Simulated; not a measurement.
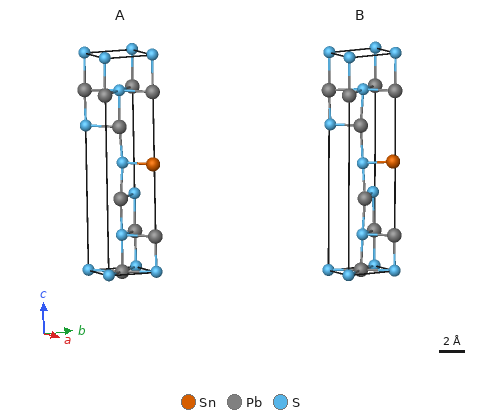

Two geometries of solid SnPb$_{5}$S$_{6}$ (a generated structure, set up in P1) (coarse preliminary run), drawn at one scale. One is the start of a relaxation, the other its converged end. The picture is a ball-and-stick view of the cell of the calculation, seen slightly off an axis.

Theory: DFT PBE, scalar-relativistic, plane waves, PAW. (plane-wave cutoff 420 eV; k-point mesh 6 × 6 × 2; occupations gaussian; smearing width 0.2 eV; no spin polarisation; cell and atoms relaxed; force threshold 0.025 eV/Å; at most 60 steps)

Question: Which one is relaxed?

Answer: Structure A is the relaxed one. The atom that moves furthest relative to the cell is a Pb atom (0.29 Å roughly along [−2 −3 0]). Largest moves by element: Pb 0.29 Å, S 0.23 Å, Sn 0.21 Å. Cell: a 4.205 → 4.226 Å (+0.5 %), b 4.128 → 4.250 Å (+3.0 %), c 18.007 → 17.977 Å (−0.2 %), α 87.3° → 89.9°, β 89.4° → 90.0°, γ 90.3° → 90.0°. Volume +3.4 %. Near-neighbour distances that change, for instance: Pb–S 2.628 → 3.011 Å, Pb–S 3.281 → 2.986 Å, Pb–S 2.686 → 2.969 Å, Pb–S 2.737 → 3.015 Å. Among the angles between lasting bonds that change: S–Pb–S 103.2° → 89.1°, Pb–S–Pb 103.2° → 89.1°, S–Sn–S 79.2° → 92.1°. The space group stays P1 (No. 1). The energy falls by 45.2 meV per atom in 5 accepted moves (6 points after the start). Largest force component: 1 eV/Å at the start, 0.013 eV/Å at the end. The pressure goes from 2.85 to 0.01 GPa. The SCF was repeated once at an unchanged geometry on a basis and grid sized afresh for the cell, which shifted the energy by 0.1 meV per atom at most.

Run time: the PBE cell relaxation behind this (12 atoms in its input) took 55 s of wall time on 4 threads of AMD EPYC 9R45 (Zen 5), with a peak memory of 1.3 GiB. Command: `dft run input.yaml --threads 4 --pin off --max-ram 8192MiB --backend cpu --events-out ev --progress --plain --runs-dir out`. The host was shared, so the time is rough. The program was a development build.
